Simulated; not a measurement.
**MnO2: from a guess to a relaxed structure**

Aim: relax a trial structure of MnO2 and see where it ends.

Program: an electronic-structure code. Level of theory: DFT PBE+D3(BJ), scalar-relativistic, plane waves, PAW. These are calculated values, not measurements.

## 1. Starting point

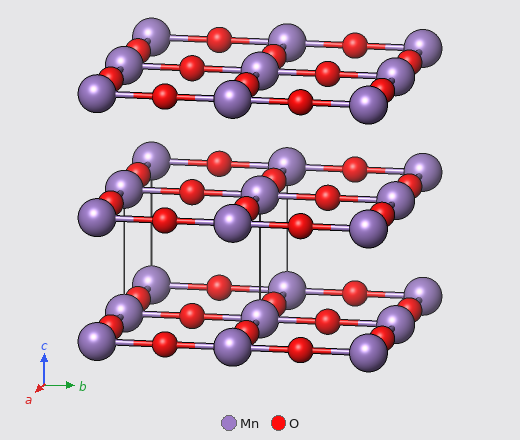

Start, viewed slightly off an axis; manganese light purple, oxygen red. 2×2×2 cells are drawn. Atoms on the faces are drawn again on the opposite ones.

As a file:

```xyz
3
Lattice="4.1287 0.0000 0.0000 0.0000 4.1287 0.0000 0.0000 0.0000 3.7800" Properties=species:S:1:pos:R:3 pbc="T T T"
Mn    0.0000    0.0000    0.0000
O     2.0644    0.0000    0.0000
O     0.0000    2.0644    0.0000
```

Recipe of the guess: sheets of the FeO2 type stacked in turn (P4/mmm, No. 123). Its size is a rough estimate.

## 2. The guess as it stands, on a coarse mesh

input.yaml reads:

```yaml
crystal:
  lattice:
    - [4.12871498, 0.0, 0.0]
    - [0.0, 4.12871498, 0.0]
    - [0.0, 0.0, 3.78]
  atoms:
    - { symbol: Mn, position: [0.0, 0.0, 0.0], spin: 4.0 }
    - { symbol: O, position: [0.5, 0.0, 0.0] }
    - { symbol: O, position: [0.0, 0.5, 0.0] }
basis:
  ecutwfc: 420
kpoints:
  mp_grid: { grid: [4, 4, 4] }
hamiltonian:
  xc: pbe
  dispersion: d3bj
scf:
  occupations: { method: gaussian, width: 0.1 }
  lower_state_search: "off"
output:
  forces: true
  stress: true
  eigenvalues: true
  populations: true
magnetization:
  spin_polarized: true
```

Launch:

```bash
$ dft run input.yaml --threads 1 --pin off --max-ram 2048MiB --backend cpu --events-out ev --progress --plain --runs-dir out
```

Standard output, shortened:

```text
[...]
SCF converged after 20 iterations
Magnetization: 3.0000 μB (15.0000 up, 12.0000 down)
Absolute magnetization: 4.9714 μB (∫|ρ↑−ρ↓|, with the PAW one-centre terms)
Spin contamination: 0.9169 ħ² per cell (⟨S²⟩ above its minimum at these occupations)
Per-site moments (μB) at R_I (Å): [(3.398555973982806, 0.8515474646249999), (-0.44000027412777426, 0.8515474646249999), (-0.44000027412777487, 0.8515474646249999)]
Free energy (F): -5030.014096 eV
[...]
E sigma→0 (E₀):  -5030.002294 eV
Entropy (-TS):   -0.023604 eV (-7.868 meV/atom)
Fermi energy:    0.949770 eV
[...]
--- Forces (eV/Å), atoms counted from 1 ---
  atom   1  Mn     0.00000000     0.00000000     0.00000000
  atom   2  O      0.00000000     0.00000000     0.00000000
  atom   3  O      0.00000000     0.00000000     0.00000000
[...]
--- Stress (GPa, compression-positive) ---
      -27.767893       0.000000       0.000000
        0.000000     -27.767893       0.000000
        0.000000       0.000000       0.354922
  P = ⅓ Tr σ = -18.3936 GPa (-183.936 kbar)
--- Band table (eV; the first three rows and the last of 36) ---
  k-point 0 ↑: bands = ["-80.8468", "-49.6041", "-49.4919", "-49.4919", "-15.4486", "-14.7875", "-1.8083", "-1.6833", "-1.6833", "-1.5614", "-1.5100", "-1.5100", "-0.3890", "-0.2838", "0.5401", "0.9277", "0.9277", "3.9823", "10.5128", "12.7073"]
[...]
--- Löwdin populations: 3 sites ---
  site symbol       q [e]    m [muB]
     0     Mn     13.5670     3.9233
     1      O      6.6553    -0.4850
     2      O      6.6553    -0.4850
  spilling = 0.004530 (of n_electrons = 27.000000)
```

Run time: 5.2 s. Hardware: 1 thread of Intel Xeon Platinum 8375C at 2.90GHz (Ice Lake), shared host; peak memory 0.38 GiB.

Per atom:

```
atom  moment in the atom's sphere (μB)  Löwdin electrons
 Mn1                              3.40             13.57
  O2                             -0.44              6.66
  O3                             -0.44              6.66
```

Read-out: pressure -18.4 GPa, largest force 0.00 eV/Å, gap on this mesh none (metal). A cheap, loose relaxation comes first.

## 3. A loose first relaxation

Edit input.yaml of step 2 so:

```diff
@@ -26 +26,6 @@
   spin_polarized: true
+relax:
+  adjacent_minimum: "off"
+  f_tol: 0.04
+  max_steps: 70
+  cell: { stress_tol: 0.4 }
```

Launch:

```bash
$ dft run input.yaml --threads 1 --pin off --max-ram 2048MiB --backend cpu --events-out ev --progress --plain --runs-dir out
```

Standard output:

```text
Warning: RAYON_NUM_THREADS=1 ignored (pool sized by the plan → 1); use --threads N
Engine: dft, x86_64-unknown-linux-gnu
Pseudopotentials: kind: paw
Pseudopotential: Mn, paw, valence charge 15, recommended cutoff 420 eV (normal), Mn.paw
Pseudopotential: O, paw, valence charge 6, recommended cutoff 420 eV (normal), O.paw
Functional definition: PBE
  parameter kappa = 0.804
  parameter beta = 0.06672455060314922
  exchange = pbe_x(kappa = kappa, mu = beta*pi^2/3)
  correlation = pbe_c(beta = beta)
Crystal: 3 atoms, lattice volume = 64.435 Å³
Basis set: ecut = 420 eV, 1253 PW (Γ), exchange–correlation on 60×60×54 points (8 copies of the dense FFT grid, shifted against one another)
Bands: 20, of which v1, the nominal top of the filled ones, is band 14 counted from 1 (13 counted from 0)
Symmetry: 16 space group operations
Space group: P4/mmm (ITA 123), of the structure as read, at distance tolerance 4.0e-5 Å
Magnetic group: BNS 123.339 (UNI 999), of the structure as read, at distance tolerance 4.0e-5 Å
k-points: 18 of 64
Non-local potential: Mn, projectors of the file, l = 0: 3, l = 1: 2, l = 2: 3, l = 3: 1
Non-local potential: O, projectors of the file, l = 0: 2, l = 1: 2, l = 2: 1
PAW form: soft (Blöchl's): semilocal exchange-correlation on the pseudo side does not see the compensation charge
PAW one-centre angular grid: Mn, 590 points (default); XC on 64 Gauss nodes
PAW one-centre angular grid: O, 110 points (default); XC on 64 Gauss nodes
Initial density: superposition of atomic densities (chi_scale 0.1, normalization cell, long waves kept (reshape's long-wave potential 0.04 eV rms))
Starting moments: Σ|m| = 4 μB on 1 of 3 sites
Initial wavefunctions: pseudopotential atomic-orbital guess
Functional: x = pbe(κ = 0.804, μ = 0.2195149727645171), c = pbe(β = 0.06672455060314922)
SCF iter   1: F=—  HF=-5039.354103 eV  |F-HF|=—  |Δ(HF+E_count)|=         —  Δρ=3.71e-1 (↑1.49e-1 ↓3.71e-1)  dr2=1.85e2  dr2_m=9.33e0  M=1.254 μB ∫|m|=1.274 μB  β_m=0.30  ethr=3.10e-3  ⟨swp⟩=5.2  Hψ=3187  notcnv=0
preconditioner: auto → none  [metal: Δε(μ)=0.038 eV  Ē_g=10.033 eV  σ=0.100 eV  W_gap=0.21  n_scr=18 (ndim 8)  ℏωp=20.2 eV  f_vac=0.223  D(μ)=3.81/eV (n_scr^D=30)  sad-step TF]
SCF iter   2: F=—  HF=-5043.661688 eV  |F-HF|=—  |Δ(HF+E_count)|=    4.31e0  Δρ=2.29e-1 (↑2.29e-1 ↓1.38e-1)  dr2=7.54e1  dr2_m=2.30e0  M=2.969 μB ∫|m|=3.039 μB  β_m=0.30  ethr=3.10e-3  ⟨swp⟩=4.0  Hψ=2225  notcnv=0  defer=42
SCF iter   3: F=—  HF=-5032.685456 eV  |F-HF|=—  |Δ(HF+E_count)|=    1.10e1  Δρ=1.28e-1 (↑1.28e-1 ↓7.97e-2)  dr2=2.60e1  dr2_m=8.54e-1  M=3.000 μB ∫|m|=3.386 μB  β_m=0.30  ethr=3.10e-3  ⟨swp⟩=4.0  Hψ=1928  notcnv=0  defer=31
SCF iter   4: F=—  HF=-5029.807923 eV  |F-HF|=—  |Δ(HF+E_count)|=    2.88e0  Δρ=2.04e-2 (↑1.78e-2 ↓2.04e-2)  dr2=2.27e-1  dr2_m=1.30e-1  M=3.305 μB ∫|m|=4.092 μB  β_m=0.30  ethr=3.10e-3  ⟨swp⟩=3.6  Hψ=1804  notcnv=0  defer=39
Mixer restart at iter 4: flushing history
spin-set hold released at iteration 4 (the charge has settled, or the pull on large starting moments outlasts its swing): the magnetisation degrees of freedom join the quasi-Newton model from the next iteration; the mixer history was flushed
SCF iter   5: F=—  HF=-5029.874790 eV  |F-HF|=—  |Δ(HF+E_count)|=   6.69e-2  Δρ=2.55e-2 (↑2.55e-2 ↓1.05e-2)  dr2=4.58e-1  dr2_m=9.67e-2  M=3.396 μB ∫|m|=4.162 μB  β_m=0.32  ethr=8.42e-4  ⟨swp⟩=2.4  Hψ=1237  notcnv=0  defer=41
SCF iter   6: F=—  HF=-5030.038014 eV  |F-HF|=—  |Δ(HF+E_count)|=   1.63e-1  Δρ=3.04e-2 (↑3.04e-2 ↓2.99e-2)  dr2=2.04e0  dr2_m=1.06e-1  M=3.092 μB ∫|m|=4.128 μB  β_m=0.08  ethr=8.42e-4  ⟨swp⟩=3.0  Hψ=1283  notcnv=0  defer=41  recentre
SCF iter   7: F=—  HF=-5029.881697 eV  |F-HF|=—  |Δ(HF+E_count)|=   1.56e-1  Δρ=1.40e-2 (↑1.36e-2 ↓1.40e-2)  dr2=3.43e-2  dr2_m=9.80e-2  M=3.145 μB ∫|m|=4.308 μB  β_m=0.18  ethr=8.42e-4  ⟨swp⟩=2.4  Hψ=1299  notcnv=0  defer=40
SCF iter   8: F=—  HF=-5029.931236 eV  |F-HF|=—  |Δ(HF+E_count)|=   4.95e-2  Δρ=1.09e-2 (↑8.63e-3 ↓1.09e-2)  dr2=9.81e-3  dr2_m=5.34e-2  M=3.119 μB ∫|m|=4.390 μB  β_m=0.63  ethr=1.27e-4  ⟨swp⟩=2.3  Hψ=1256  notcnv=0  defer=40
SCF iter   9: F=—  HF=-5029.976840 eV  |F-HF|=—  |Δ(HF+E_count)|=   4.56e-2  Δρ=1.08e-2 (↑1.08e-2 ↓7.86e-3)  dr2=5.07e-2  dr2_m=4.04e-2  M=3.014 μB ∫|m|=4.662 μB  β_m=0.64  ethr=3.63e-5  ⟨swp⟩=2.0  Hψ=1334  notcnv=0  defer=40
SCF iter  10: F=—  HF=-5029.980840 eV  |F-HF|=—  |Δ(HF+E_count)|=   4.00e-3  Δρ=8.36e-3 (↑6.11e-3 ↓8.36e-3)  dr2=3.89e-3  dr2_m=2.93e-2  M=3.001 μB ∫|m|=4.664 μB  β_m=0.82  ethr=3.63e-5  ⟨swp⟩=2.1  Hψ=1241  notcnv=0  defer=40
SCF iter  11: F=—  HF=-5029.992213 eV  |F-HF|=—  |Δ(HF+E_count)|=   1.14e-2  Δρ=7.08e-3 (↑4.68e-3 ↓7.08e-3)  dr2=7.25e-3  dr2_m=1.88e-2  M=3.000 μB ∫|m|=4.715 μB  β_m=0.91  ethr=1.44e-5  ⟨swp⟩=2.1  Hψ=1099  notcnv=0  defer=40
SCF iter  12: F=—  HF=-5030.004317 eV  |F-HF|=—  |Δ(HF+E_count)|=   1.21e-2  Δρ=4.41e-3 (↑3.31e-3 ↓4.41e-3)  dr2=2.29e-3  dr2_m=8.04e-3  M=3.000 μB ∫|m|=4.800 μB  β_m=0.27  ethr=1.44e-5  ⟨swp⟩=2.0  Hψ=1021  notcnv=0  defer=40
SCF iter  13: F=—  HF=-5030.008901 eV  |F-HF|=—  |Δ(HF+E_count)|=   4.58e-3  Δρ=3.44e-3 (↑2.23e-3 ↓3.44e-3)  dr2=2.29e-3  dr2_m=4.29e-3  M=3.000 μB ∫|m|=4.842 μB  β_m=0.31  ethr=8.48e-6  ⟨swp⟩=1.9  Hψ=859  notcnv=0  defer=40
SCF iter  14: F=—  HF=-5030.013903 eV  |F-HF|=—  |Δ(HF+E_count)|=   5.00e-3  Δρ=1.17e-3 (↑1.17e-3 ↓7.59e-4)  dr2=2.67e-4  dr2_m=3.91e-4  M=3.000 μB ∫|m|=4.942 μB  β_m=0.80  ethr=8.47e-6  ⟨swp⟩=2.0  Hψ=1038  notcnv=0  defer=40
SCF iter  15: F=—  HF=-5030.014239 eV  |F-HF|=—  |Δ(HF+E_count)|=   3.36e-4  Δρ=5.29e-4 (↑4.60e-4 ↓5.29e-4)  dr2=2.28e-4  dr2_m=5.99e-5  M=3.000 μB ∫|m|=4.982 μB  β_m=0.90  ethr=9.88e-7  ⟨swp⟩=2.0  Hψ=1408  notcnv=0  defer=41
SCF iter  16: F=—  HF=-5030.014242 eV  |F-HF|=—  |Δ(HF+E_count)|=   2.64e-6  Δρ=1.11e-4 (↑1.11e-4 ↓8.05e-5)  dr2=6.91e-6  dr2_m=3.24e-6  M=3.000 μB ∫|m|=4.969 μB  β_m=0.90  ethr=8.45e-7  ⟨swp⟩=1.7  Hψ=880  notcnv=0  defer=41
SCF iter  17: F=—  HF=-5030.014094 eV  |F-HF|=—  |Δ(HF+E_count)|=   1.48e-4  Δρ=1.11e-4 (↑1.11e-4 ↓2.24e-5)  dr2=1.77e-6  dr2_m=2.33e-6  M=3.000 μB ∫|m|=4.968 μB  β_m=0.95  ethr=2.56e-8  ⟨swp⟩=2.0  Hψ=1143  notcnv=0  defer=41
SCF iter  18: F=—  HF=-5030.014096 eV  |F-HF|=—  |Δ(HF+E_count)|=   2.38e-6  Δρ=5.83e-5 (↑5.83e-5 ↓3.03e-5)  dr2=4.64e-6  dr2_m=1.70e-7  M=3.000 μB ∫|m|=4.970 μB  β_m=0.81  ethr=6.57e-9  ⟨swp⟩=2.1  Hψ=1093  notcnv=0  defer=41
SCF iter  19: F=—  HF=-5030.014096 eV  |F-HF|=—  |Δ(HF+E_count)|=   4.02e-7  Δρ=1.57e-5 (↑1.57e-5 ↓5.51e-6)  dr2=1.53e-7  dr2_m=3.96e-8  M=3.000 μB ∫|m|=4.969 μB  β_m=0.70  ethr=6.57e-9  ⟨swp⟩=1.9  Hψ=885  notcnv=0  defer=41
iter 20 did not close the SCF: its close was put off until two iterations running show no level that it waits for move by more than its bar (scf_convergence_deferred on its scf_iter line)
SCF iter  20: F=-5030.014096 eV  HF=-5030.014096 eV  |F-HF|=3.66e-10  |Δ(HF+E_count)|=   9.12e-9  Δρ=1.80e-6 (↑1.80e-6 ↓1.54e-6)  dr2=1.04e-9  dr2_m=1.15e-9  M=3.000 μB ∫|m|=4.969 μB  β_m=0.78  ethr=3.70e-10  ⟨swp⟩=6.4  Hψ=2875  notcnv=0
iter 21 did not close the SCF: its close was put off until two iterations running show no level that it waits for move by more than its bar (scf_convergence_deferred on its scf_iter line)
SCF iter  21: F=-5030.014096 eV  HF=-5030.014096 eV  |F-HF|=9.73e-11  |Δ(HF+E_count)|=  9.02e-10  Δρ=6.31e-7 (↑2.62e-7 ↓6.31e-7)  dr2=2.35e-10  dr2_m=5.50e-11  M=3.000 μB ∫|m|=4.969 μB  β_m=0.89  ethr=3.84e-12  ⟨swp⟩=1.4  Hψ=1913  notcnv=0
SCF iter  22: F=-5030.014096 eV  HF=-5030.014096 eV  |F-HF|=4.55e-12  |Δ(HF+E_count)|=  8.28e-11  Δρ=6.99e-8 (↑6.99e-8 ↓6.35e-8)  dr2=1.87e-12  dr2_m=1.44e-12  M=3.000 μB ∫|m|=4.969 μB  ethr=1.00e-12  ⟨swp⟩=1.0  Hψ=1732  notcnv=0
SCF 1 converged in 22 iterations: F = -5030.014096 eV  dr2 = 1.87e-12
relax step   1: F+E_penalty+E_count = -5030.01409584 eV  Δ(F+E_penalty+E_count) = +0.000e0 eV  max|allowed force component| = 1.072e-29 eV/Å  Δτ_max = 0.0000 Å  P = -18.394 GPa  Ω = 64.435 Å³  (22 SCF iters, dr2 threshold 1.00e-7 eV, accepted)
[... from here on, the SCF cycles and remarks between the steps are left out ...]
relax step   2: F+E_penalty+E_count = -5031.10478718 eV  Δ(F+E_penalty+E_count) = -1.091e0 eV  max|allowed force component| = 2.071e-30 eV/Å  Δτ_max = 0.0000 Å  P = -17.893 GPa  Ω = 58.394 Å³  energy of the carried Pulay correction = +1.504e-2 eV  (11 SCF iters, dr2 threshold 3.00e-7 eV, accepted)
relax step   3: F+E_penalty+E_count = -5031.96464511 eV  Δ(F+E_penalty+E_count) = -8.599e-1 eV  max|allowed force component| = 6.574e-30 eV/Å  Δτ_max = 0.0000 Å  P = -11.441 GPa  Ω = 52.616 Å³  energy of the carried Pulay correction = +3.099e-2 eV  (13 SCF iters, dr2 threshold 3.00e-7 eV, accepted)
relax step   4: F+E_penalty+E_count = -5032.21629389 eV  Δ(F+E_penalty+E_count) = -2.516e-1 eV  max|allowed force component| = 2.340e-29 eV/Å  Δτ_max = 0.0000 Å  P = +3.497 GPa  Ω = 47.162 Å³  energy of the carried Pulay correction = +4.765e-2 eV  (14 SCF iters, dr2 threshold 3.00e-7 eV, accepted)
relax step   5: F+E_penalty+E_count = -5032.23426686 eV  Δ(F+E_penalty+E_count) = -1.797e-2 eV  max|allowed force component| = 4.865e-30 eV/Å  Δτ_max = 0.0000 Å  P = +0.757 GPa  Ω = 47.846 Å³  energy of the carried Pulay correction = +4.564e-2 eV  (13 SCF iters, dr2 threshold 3.00e-7 eV, accepted)
relax step   6: F+E_penalty+E_count = -5032.23396743 eV  Δ(F+E_penalty+E_count) = +2.994e-4 eV  max|allowed force component| = 1.081e-30 eV/Å  Δτ_max = 0.0000 Å  P = -0.147 GPa  Ω = 48.180 Å³  energy of the carried Pulay correction = +4.455e-2 eV  (8 SCF iters, dr2 threshold 3.00e-7 eV, accepted)
relax step   7: F+E_penalty+E_count = -5032.22218993 eV  Δ(F+E_penalty+E_count) = +1.178e-2 eV  max|allowed force component| = 2.132e-30 eV/Å  Δτ_max = 0.0000 Å  P = -0.619 GPa  Ω = 48.180 Å³  stress off target by 7.24e-1 GPa  SCF on the basis re-selected at this cell (its energy is not comparable with the rows above)  (8 SCF iters)
relax step   8: F+E_penalty+E_count = -5032.22610002 eV  Δ(F+E_penalty+E_count) = -3.910e-3 eV  max|allowed force component| = 2.156e-29 eV/Å  Δτ_max = 0.0000 Å  P = -0.014 GPa  Ω = 47.434 Å³  energy of the carried Pulay correction = +2.379e-3 eV  (8 SCF iters, dr2 threshold 3.00e-7 eV, accepted)
relax step   9: F+E_penalty+E_count = -5032.22922463 eV  Δ(F+E_penalty+E_count) = -3.125e-3 eV  max|allowed force component| = 4.076e-30 eV/Å  Δτ_max = 0.0000 Å  P = +0.076 GPa  Ω = 46.701 Å³  energy of the carried Pulay correction = +4.688e-3 eV  (10 SCF iters, accepted)
relax step  10: F+E_penalty+E_count = -5032.22571056 eV  Δ(F+E_penalty+E_count) = +3.514e-3 eV  max|allowed force component| = 4.996e-30 eV/Å  Δτ_max = 0.0000 Å  P = -0.043 GPa  Ω = 46.701 Å³  stress off target by 3.32e-1 GPa  SCF on the basis re-selected at this cell (its energy is not comparable with the rows above)  (6 SCF iters)
basis re-selected at this cell: Δ(F+E_penalty+E_count) = +3.514e-3 eV, ΔP = -0.119 GPa vs the last step (what re-selecting the basis moved, of the pressure what is left beyond the Pulay correction that the steps carried, after the strain that the cell walked since its last selection, with what the two solves' SCF thresholds leave and, on support functions, any second-order correction that the steps lacked; it is no measure of the basis error at this ecutwfc). The dense FFT grid was sized anew with the basis: this SCF ran on 24×24×25 points, the steps before it on 24×24×27, so part of this shift can come from that change (see relax.cell in the input reference). This SCF's stress stands 3.32e-1 GPa from its target on what of the cell is left free (relax.cell.stress_tol is 4.00e-1 GPa) and its largest allowed force component is 5.00e-30 eV/Å (relax.f_tol is 4.00e-2 eV/Å): within both
SCF converged after 6 iterations
Magnetization: 2.9932 μB (14.9966 up, 12.0034 down)
Absolute magnetization: 3.1307 μB (∫|ρ↑−ρ↓|, with the PAW one-centre terms)
Spin contamination: 0.1009 ħ² per cell (⟨S²⟩ above its minimum at these occupations)
Per-site moments (μB) at R_I (Å): [(2.3476588141057744, 0.7350812295046909), (-0.010986853591118955, 0.7350812295046909), (-0.010986853591118135, 0.7350812295046909)]
Free energy (F): -5032.225711 eV
Harris-Foulkes:  -5032.225711 eV  (|F-HF|=1.36e-10)
Internal energy: -5032.215179 eV  (E = F + TS)
E sigma→0 (E₀):  -5032.220445 eV
Entropy (-TS):   -0.010531 eV (-3.510 meV/atom)
Fermi energy:    4.173909 eV
--- Per-component energies (eV) ---
  E_band       = -462.934824
  E_kinetic    = 646.202739
  E_local      = -3913.852723  (includes V_loc(G=0)·N_el)
  E_nonlocal   = 334.026553
  E_hartree    = 1580.253221
  E_xc         = -258.356685
  E_vxc        = -329.826415  (∫ρ·V_xc dr)
  E_paw        = -1610.736770  (= ΣΔE_a)
  E_vpaw       = -359.995709  (= ΣTr[D̂ρ^β])
  E_aug_tail   = 0.004829  (compensation charges beyond the density's cutoff)
  E_ewald      = -1809.338129
  E_disp       = -0.418213  (pairwise vdW)
  E_smearing   = -0.010531  (= −TS)
  E_closure    = -0.000000  (closes the sum)
  Σ components = -5032.225711   (vs F -5032.225711, Δ=0.00e0)
--- Forces (eV/Å), atoms counted from 1 ---
  atom   1  Mn    -0.00000000    -0.00000000     0.00000000
  atom   2  O      0.00000000     0.00000000     0.00000000
  atom   3  O      0.00000000     0.00000000     0.00000000
  max |Σ_I F_I| component: 6.02e-30 eV/Å
--- Stress (GPa, compression-positive) ---
        0.101078       0.000000       0.000000
        0.000000       0.101078       0.000000
        0.000000       0.000000      -0.331993
  P = ⅓ Tr σ = -0.0433 GPa (-0.433 kbar)
--- Band table (eV; the first three rows and the last of 36) ---
  k-point 0 ↑: bands = ["-77.6879", "-46.4320", "-46.3712", "-46.3712", "-14.5602", "-13.3026", "0.1236", "0.1236", "1.0940", "1.1684", "1.5344", "1.6066", "1.6066", "2.6919", "3.2329", "3.2329", "4.0728", "8.5076", "15.3895", "17.7802"]
  k-point 1 ↑: bands = ["-77.6878", "-46.4336", "-46.3711", "-46.3711", "-14.5285", "-13.2893", "0.1623", "0.1623", "0.3555", "1.5390", "1.5507", "1.5507", "1.7539", "2.5397", "3.2442", "3.2442", "4.0756", "9.1746", "15.4714", "16.1474"]
  k-point 2 ↑: bands = ["-77.6877", "-46.4352", "-46.3710", "-46.3710", "-14.4963", "-13.2759", "-0.0364", "0.2044", "0.2044", "1.4919", "1.4919", "1.5437", "2.0280", "2.3933", "3.2557", "3.2557", "4.0779", "9.9822", "14.0270", "17.7812"]
  k-point 17 ↓: bands = ["-74.5237", "-43.5644", "-43.5644", "-42.8109", "-13.0215", "-13.0215", "-2.4228", "-2.1476", "-1.2929", "0.3877", "0.3877", "4.2896", "5.8999", "6.6768", "6.6768", "6.8854", "10.2954", "11.0998", "13.6967", "16.6544"]
--- Relaxed structure (8 steps of the walk, 8 accepted, 2 SCFs on fresh bases) ---
  F+E_penalty+E_count = -5032.22571056 eV   max|allowed force component| = 4.996e-30 eV/Å   (the final SCF, on the basis selected at the relaxed cell)
  cell:  # Å, volume = 46.7015 Å³
    - [3.564030203659107, 6.743630565005073e-33, 0.0]
    - [6.743630565005073e-33, 3.564030203659107, 0.0]
    - [0.0, 0.0, 3.6766142404690663]
  atoms:
    - { symbol: Mn, position: [-8.943556051386964e-35, 3.8912852773866e-36, 0.0] }
    - { symbol: O, position: [0.5, -7.782926444667648e-36, 0.0] }
    - { symbol: O, position: [8.558846489837957e-35, 0.5, 0.0] }
--- Löwdin populations: 3 sites ---
  site symbol       q [e]    m [muB]
     0     Mn     13.7191     2.9254
     1      O      6.5896     0.0176
     2      O      6.5896     0.0176
  spilling = 0.003769 (of n_electrons = 27.000000)
```

It took 31 s on 1 thread of Intel Xeon Platinum 8375C at 2.90GHz (Ice Lake), shared host; peak memory 0.39 GiB.

Step by step:

| step | E - E(step 1) (eV/cell) | largest force component (eV/Å) | pressure (GPa) | volume (Å³) |
| --- | --- | --- | --- | --- |
| 1 | 0.0000 | 0.0000 | -18.39 | 64.43 |
| 2 | -1.0907 | 0.0000 | -17.89 | 58.39 |
| 3 | -1.9505 | 0.0000 | -11.44 | 52.62 |
| 4 | -2.2022 | 0.0000 | 3.50 | 47.16 |
| 5 | -2.2202 | 0.0000 | 0.76 | 47.85 |
| 6 | -2.2199 | 0.0000 | -0.15 | 48.18 |
| 7 | -2.2081 | 0.0000 | -0.62 | 48.18 |
| 8 | -2.2120 | 0.0000 | -0.01 | 47.43 |
| 9 | -2.2151 | 0.0000 | 0.08 | 46.70 |
| 10 | -2.2116 | 0.0000 | -0.04 | 46.70 |

Step 1 is the start. Steps 7, 10 each repeat the geometry before them on a plane-wave basis chosen anew, so the energy can jump there without any move.

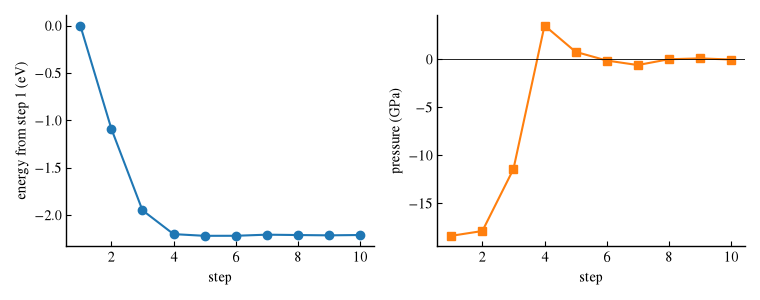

Energy and pressure along the relaxation.

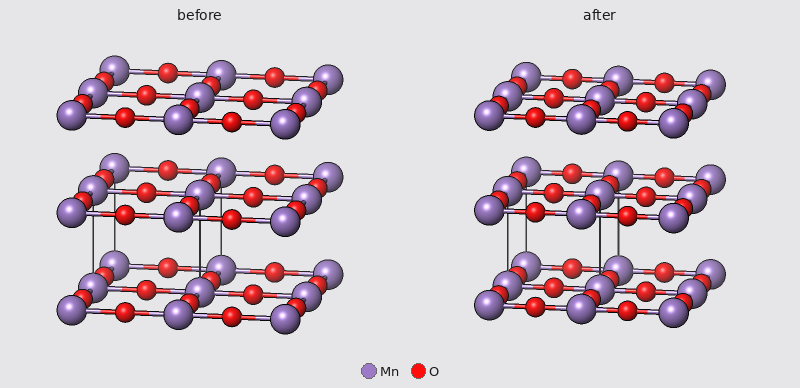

Before and after, at one scale.

|  | before | after | change |
| --- | --- | --- | --- |
| a (Å) | 4.129 | 3.564 | -13.7 % |
| b (Å) | 4.129 | 3.564 | -13.7 % |
| c (Å) | 3.780 | 3.677 | -2.7 % |
| volume (Å³/atom) | 21.48 | 15.57 | -27.5 % |
| shortest distance (Å) | 2.064 | 1.782 | -13.7 % |
| space group (0.01 Å) | P4/mmm | P4/mmm | same |

The run keeps the 16 symmetry operations of the start, so it could not have lowered the symmetry.

Site by site:

```
atom  moment in the atom's sphere (μB)  Löwdin electrons
 Mn1                              2.35             13.72
  O2                             -0.01              6.59
  O3                             -0.01              6.59
```

(Part 1 of 2 ends here.)
